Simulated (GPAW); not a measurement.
## Li(100): dipole along the normal against field, fitted and tested on a withheld row

System: Li(100), 8 Li in the cell. Cell as run: a = 3.490, b = 3.490, c = 26.215 Å, angles 90.0, 90.0, 90.0°, 8 atoms. From the study “A 8-layer slab of Li(100) in an electric field”.

Method: GPAW, PAW setups; slab in vacuum, relaxation; induced dipole against applied field (GPAW 26.7.0). Settings shared by all rows: cutoff 400 eV. The in-plane lattice was kept as typed, which isn't the functional's own and leaves some strain; spin-orbit coupling and temperature are left out.

Results; the value marked ? is withheld:

```tsv
field (V/Å)	dipole along the normal (e·Å)
-0.2	-0.2152
-0.1	-0.1071
-0.05	-0.0532
0	?
0.05	0.0547
0.1	0.1086
0.2	0.2166
0.3	0.3248
```

**Question.** Fit the rows given and predict the dipole along the normal at field = 0 V/Å.

**Law.** In a weak field the induced dipole is proportional to the field, so the points should lie on a straight line whose intercept is the permanent dipole. In symbols, p = c0 + c1 F, with dipole along the normal in e·Å.

**Fit.** Least squares on 7 rows: the means are 0.0428571 for F and 0.0470286 for the value; the sums about the means are Sxx = 0.182143 and Sxy = 0.196656. So c1 = Sxy/Sxx = 1.07968 and c0 = 0.0470286 − c1 × 0.0428571 = 7.5647e-4.

```tsv
field (V/Å)	computed	fit	computed − fit
-0.2	-0.2152	-0.21518	-0.00002
-0.1	-0.1071	-0.10721	0.00011
-0.05	-0.0532	-0.05323	0.00003
0.05	0.0547	0.05474	-0.00004
0.1	0.1086	0.10872	-0.00012
0.2	0.2166	0.21669	-0.00009
0.3	0.3248	0.32466	0.00014
```

The slope, 1.08 e Å²/V, is the response of the cell; times 14.40 eV Å it is a polarisability volume α of 15.5 Å³. Over the cell's area of 12.18 Å², 4πα/A = 16 Å, which in a slab model is d (1 − 1/ε).

**Prediction.** At field = 0 V/Å the law predicts 0.00076 e·Å. The computed value is 0.0009 e·Å, 0.00014 above the prediction. The row lies between fitted rows, so this is an interpolation. The miss is 1.6 times the rms residual of the fit, 0.00009.

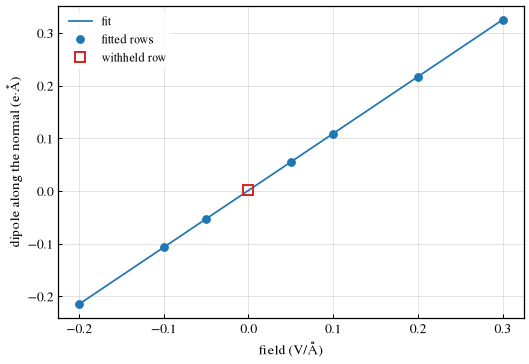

The rows, the fitted law and the withheld row.

Measured cost of this study's runs, whether or not they are used above (GPAW, whole script, PBE, Li, 8 atoms, k-mesh 9×9, cutoff 400 eV): 8 runs, 54 s to 2.2 min each, on 1 thread of Intel Xeon Platinum 8259CL at 2.50GHz (Skylake/Cascade Lake), shared host.

[Logs are printed without paths, hosts, clocks, repeated set-up lines and the standing remarks that a program may print on its own settings, such as how far it seeks lower states.]

[Hosts, paths, dates, database ids (printed as entryN), source tags and the programs' standing remarks are cut or masked in the printed files.]
